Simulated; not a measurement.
**Run report: PF₅, geometry relaxation**

- system: PF₅
- method: HF/STO-3G, RHF

The geometry comes from this level: PBE0-D4/def2-TZVP. Figures and captions count atoms from 1; the log counts them from 0 in places.

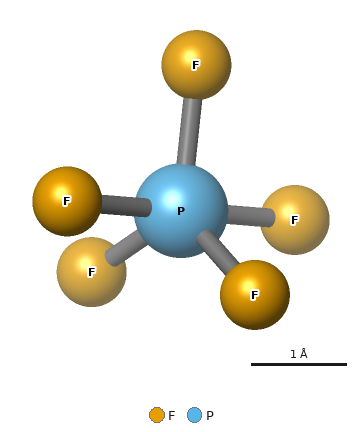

Figure 1. The structure as given in the input (ball-and-stick view, seen at a tilt).

**Summary**

- outcome: converged
- total energy: −826.994266 hartree
- basis functions: 34
- largest force: 0.000 eV/Å
- SCF solution under orbital rotations: stable
- HOMO: −10.48 eV
- LUMO: 9.75 eV
- dipole moment: 0.00 D
- hardware: 1 thread of Arm Neoverse V2, 24 GiB of memory available, shared host
- wall time: 3.3 s
- peak memory: 0.088 GiB

**Input file**
```yaml
crystal:
  periodic: [false, false, false]
  atoms:
    - {symbol: F, position_ang: [-0.029730, -1.188600, 0.981750]}
    - {symbol: P, position_ang: [0.000000, 0.000000, -0.000000]}
    - {symbol: F, position_ang: [-1.313890, 0.531260, -0.607420]}
    - {symbol: F, position_ang: [0.153700, -1.003060, -1.209740]}
    - {symbol: F, position_ang: [1.343610, 0.657350, -0.374340]}
    - {symbol: F, position_ang: [-0.153690, 1.003060, 1.209740]}
basis:
  gaussian:
    orbitals: STO-3G
total_charge: 0
hamiltonian:
  xc: hf
relax:
  f_tol: 0.002
output:
  orbitals: {seedname: orbitals}
```

Command:
```bash
dft run molecule.yaml --threads 1 --pin off --max-ram 3480MiB --events-out events.jsonl --progress --plain --runs-dir runs
```

**What the program printed**
```
The last accepted step is kept in runs//last_step.txt (removed where the run ends without a failure and the disk answers)
Functional definition: HF
  name "HF"
  exchange = exact_x
  correlation = 0
509 factors; integrals over basis functions are off by at most 4.7e-6 eV
mean field evaluation 1: about -22497.4389 eV, gradient 3.9e1 eV
mean field evaluation 2: about -22497.5725 eV, gradient 3.9e1 eV
mean field evaluation 4: about -22503.2257 eV, gradient 1.5e0 eV
mean field evaluation 8: about -22503.2365 eV, gradient 1.3e-5 eV
mean field -22503.23653923 eV, -826.9786895752 hartree, gradient 2.1e-5 eV, S^2 0.000000; 0 other end points of the search recorded, 0 dependent functions left out
the calculation of the forces begins
reference -22503.23653923 eV, -826.9786895752 hartree; 30, 30 occupied and 4, 4 virtual orbitals, 509 factors
relax step   1: F+E_penalty+E_count = -22503.23653923 eV  Δ(F+E_penalty+E_count) = +0.000e0 eV  max|allowed force component| = 2.896e0 eV/Å  Δτ_max = 0.0000 Å  (20 SCF iters, accepted)
these checks for a lower state are left out or cut short: starts, cluster_reference, orbital_swaps, neighbouring_geometries, increment
509 factors; integrals over basis functions are off by at most 4.3e-6 eV
mean field evaluation 16: about -22503.5340 eV, gradient 9.5e-6 eV
mean field -22503.53403892 eV, -826.9896224872 hartree, gradient 9.5e-6 eV, S^2 0.000000; 0 other end points of the search recorded, 0 dependent functions left out
the calculation of the forces begins
reference -22503.53403892 eV, -826.9896224872 hartree; 30, 30 occupied and 4, 4 virtual orbitals, 509 factors
relax step   2: F+E_penalty+E_count = -22503.53403892 eV  Δ(F+E_penalty+E_count) = -2.975e-1 eV  max|allowed force component| = 1.536e0 eV/Å  Δτ_max = 0.0302 Å  (22 SCF iters, accepted)
these checks for a lower state are left out or cut short: starts, cluster_reference, orbital_swaps, neighbouring_geometries, increment
509 factors; integrals over basis functions are off by at most 3.8e-6 eV
mean field -22503.65978357 eV, -826.9942435176 hartree, gradient 7.1e-6 eV, S^2 0.000000; 0 other end points of the search recorded, 0 dependent functions left out
the calculation of the forces begins
reference -22503.65978357 eV, -826.9942435176 hartree; 30, 30 occupied and 4, 4 virtual orbitals, 509 factors
relax step   3: F+E_penalty+E_count = -22503.65978357 eV  Δ(F+E_penalty+E_count) = -1.257e-1 eV  max|allowed force component| = 9.936e-2 eV/Å  Δτ_max = 0.0427 Å  (23 SCF iters, accepted)
these checks for a lower state are left out or cut short: starts, cluster_reference, orbital_swaps, neighbouring_geometries, increment
509 factors; integrals over basis functions are off by at most 3.8e-6 eV
mean field -22503.66039474 eV, -826.9942659777 hartree, gradient 6.9e-6 eV, S^2 0.000000; 0 other end points of the search recorded, 0 dependent functions left out
the calculation of the forces begins
reference -22503.66039474 eV, -826.9942659777 hartree; 30, 30 occupied and 4, 4 virtual orbitals, 509 factors
relax step   4: F+E_penalty+E_count = -22503.66039474 eV  Δ(F+E_penalty+E_count) = -6.112e-4 eV  max|allowed force component| = 1.349e-2 eV/Å  Δτ_max = 0.0031 Å  (23 SCF iters, accepted)
these checks for a lower state are left out or cut short: starts, cluster_reference, orbital_swaps, neighbouring_geometries, increment
509 factors; integrals over basis functions are off by at most 3.8e-6 eV
mean field evaluation 32: about -22503.6604 eV, gradient 2.5e-4 eV
mean field -22503.66040424 eV, -826.9942663270 hartree, gradient 6.9e-6 eV, S^2 0.000000; 0 other end points of the search recorded, 0 dependent functions left out
the calculation of the forces begins
reference -22503.66040424 eV, -826.9942663270 hartree; 30, 30 occupied and 4, 4 virtual orbitals, 509 factors
relax step   5: F+E_penalty+E_count = -22503.66040424 eV  Δ(F+E_penalty+E_count) = -9.506e-6 eV  max|allowed force component| = 2.793e-5 eV/Å  Δτ_max = 0.0004 Å  (24 SCF iters, accepted)
```

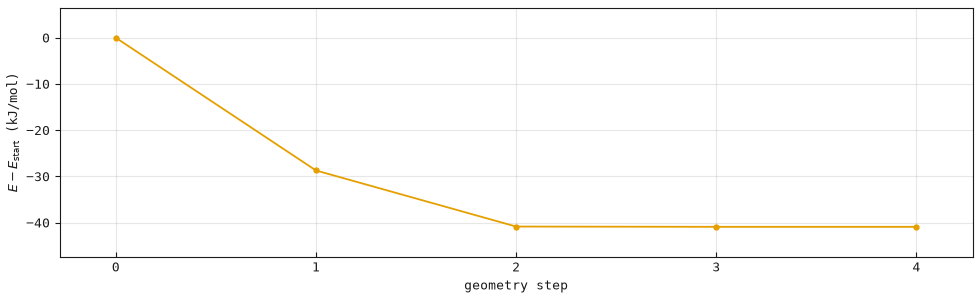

Figure 2. Progress of the relaxation, step by step (the first geometry is step 0 here and step 1 in the log).

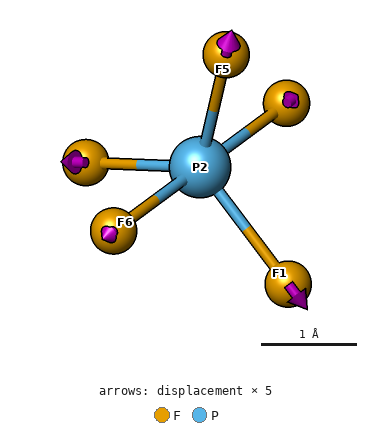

Figure 3. The starting structure with the displacements as pink arrows, magnified 5 times (ball-and-stick view, seen at a tilt). The two geometries are laid on each other by the best rigid fit. After 4 geometry steps the energy has fallen by 40.9 kJ/mol. Largest force component: 2.9 eV/Å at the start, under 0.0001 eV/Å at the end. The largest moves after the best rigid fit, 0.070 Å, are those of F1, F3 and F5. P stays in place. Among the contacts that change: F1–P2 1.542 → 1.612 Å, P2–F4 1.579 → 1.623 Å. (Atoms are counted from 1 in the order of the input.)

```
509 factors; integrals over basis functions are off by at most 3.8e-6 eV
mean field -22503.66040424 eV, -826.9942663270 hartree, gradient 6.9e-6 eV, S^2 0.000000; 1 other end points of the search recorded, 0 dependent functions left out
the calculation of the forces begins
reference -22503.66040424 eV, -826.9942663270 hartree; 30, 30 occupied and 4, 4 virtual orbitals, 509 factors
Total energy: -22503.66040424 eV, -826.9942663270 hartree
Atom 0 at    -0.031074    -1.242535     1.026299 Å, force     0.000009    -0.000012     0.000011 eV/Å
Atom 1 at     0.000001     0.000002    -0.000001 Å, force    -0.000004     0.000002    -0.000002 eV/Å
Atom 2 at    -1.373506     0.555368    -0.634983 Å, force    -0.000012     0.000008    -0.000008 eV/Å
Atom 3 at     0.157980    -1.031003    -1.243443 Å, force    -0.000001    -0.000023    -0.000028 eV/Å
Atom 4 at     1.404572     0.687173    -0.391323 Å, force     0.000016     0.000002     0.000000 eV/Å
Atom 5 at    -0.157973     1.031005     1.243440 Å, force    -0.000008     0.000023     0.000027 eV/Å
Dipole moment:     0.000001    -0.000000     0.000000 e Å
```

**Trajectory as extended XYZ (Å, eV, eV/Å), 5 frames, from step=1 to step=5**
```
6
Properties=species:S:1:pos:R:3:forces:R:3 step=1 energy=-22503.23654
F    -0.0297   -1.1886    0.9818   -0.0641  -2.5624   2.1165
P     0.0000    0.0000    0.0000    0.0004   0.0004  -0.0003
F    -1.3139    0.5313   -0.6074   -2.8322   1.1452  -1.3093
F     0.1537   -1.0031   -1.2097    0.2144  -1.3991  -1.6874
F     1.3436    0.6573   -0.3743    2.8959   1.4168  -0.8068
F    -0.1537    1.0031    1.2097   -0.2144   1.3991   1.6874
6
Properties=species:S:1:pos:R:3:forces:R:3 step=2 energy=-22503.53404
F    -0.0303   -1.2118    1.0009   -0.0340  -1.3592   1.1227
P     0.0000    0.0000    0.0000    0.0002   0.0002  -0.0001
F    -1.3396    0.5416   -0.6193   -1.5023   0.6075  -0.6945
F     0.1558   -1.0165   -1.2260    0.1051  -0.6862  -0.8276
F     1.3699    0.6702   -0.3817    1.5361   0.7515  -0.4280
F    -0.1557    1.0165    1.2260   -0.1051   0.6862   0.8276
6
Properties=species:S:1:pos:R:3:forces:R:3 step=3 energy=-22503.65978
F    -0.0311   -1.2448    1.0281    0.0022   0.0879  -0.0726
P     0.0000    0.0000    0.0000    0.0000   0.0000   0.0000
F    -1.3760    0.5564   -0.6361    0.0971  -0.0393   0.0449
F     0.1578   -1.0299   -1.2421    0.0069  -0.0449  -0.0542
F     1.4071    0.6884   -0.3920   -0.0994  -0.0486   0.0277
F    -0.1578    1.0299    1.2421   -0.0069   0.0449   0.0542
6
Properties=species:S:1:pos:R:3:forces:R:3 step=4 energy=-22503.66039
F    -0.0311   -1.2424    1.0262   -0.0001  -0.0055   0.0046
P     0.0000    0.0000    0.0000    0.0000   0.0000   0.0000
F    -1.3733    0.5553   -0.6349   -0.0061   0.0025  -0.0028
F     0.1580   -1.0313   -1.2438   -0.0017   0.0112   0.0135
F     1.4044    0.6871   -0.3913    0.0063   0.0031  -0.0017
F    -0.1580    1.0313    1.2438    0.0017  -0.0112  -0.0135
6
Properties=species:S:1:pos:R:3:forces:R:3 step=5 energy=-22503.66040
F    -0.0311   -1.2425    1.0263    0.0000   0.0000   0.0000
P     0.0000    0.0000    0.0000    0.0000   0.0000   0.0000
F    -1.3735    0.5554   -0.6350    0.0000   0.0000   0.0000
F     0.1580   -1.0310   -1.2434    0.0000   0.0000   0.0000
F     1.4046    0.6872   -0.3913    0.0000   0.0000   0.0000
F    -0.1580    1.0310    1.2434    0.0000   0.0000   0.0000
```

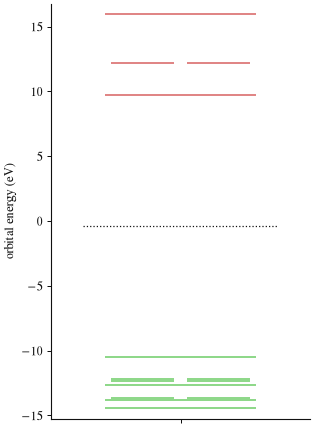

Figure 4. Orbital energies near the frontier; the dotted line parts filled from empty levels, and levels within 0.02 eV of each other stand side by side. Highest filled −10.48 eV, lowest empty 9.75 eV, 20.23 eV apart.

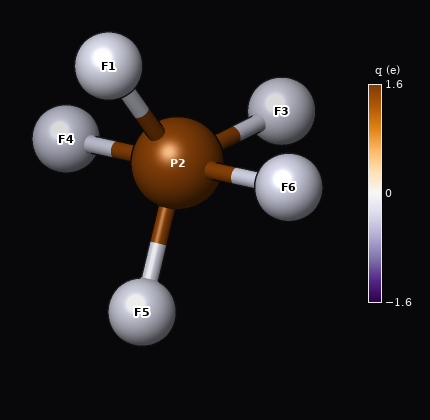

Figure 5. Mulliken charges, as the colour of each atom (ball-and-stick view, seen at a tilt; atoms are numbered from 1 in the order of the input; Mulliken charges depend strongly on the basis). By element: F −0.33 to −0.28 and P +1.51 e.
